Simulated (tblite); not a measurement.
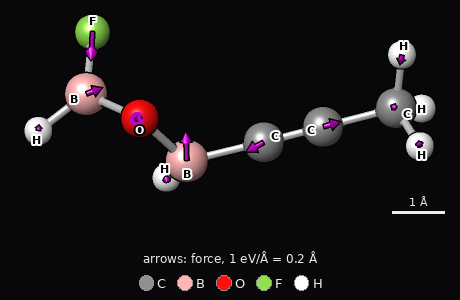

Starting geometry of C$_{3}$H$_{5}$B$_{2}$FO with the computed forces as purple arrows. The picture is a ball-and-stick view, seen face on.

Method: GFN2-xTB geometry optimisation, gas phase (tblite). 

### Is this structure relaxed? If not, where do the atoms go?

It isn't relaxed: the largest force vector, on the O atom, is 3.76 eV/Å. The final displacements follow the starting forces only in part (cosine between the two patterns 0.31). After 93 geometry steps the energy has fallen by 44.8 kcal/mol. The largest move after the best rigid fit is that of an H atom, 1.53 Å. By element the largest moves are H 1.53 Å, O 1.06 Å, B 0.59 Å, F 0.43 Å, C 0.31 Å. Among the contacts that change: B–O 1.488 → 1.316 Å, B–O 1.452 → 1.294 Å, B–F 1.467 → 1.341 Å, C–H 1.127 → 1.090 Å. Among the angles between lasting bonds that change: B–O–B 107.2° → 175.7°, O–B–H 116.5° → 124.2°, C–B–O 115.1° → 120.7°.

The GFN2-xTB geometry optimisation behind this (12 atoms in its input) took 0.69 s on one thread of Arm Neoverse N1, with a peak memory of 0.18 GiB. The host was shared with other jobs, which can slow a run.
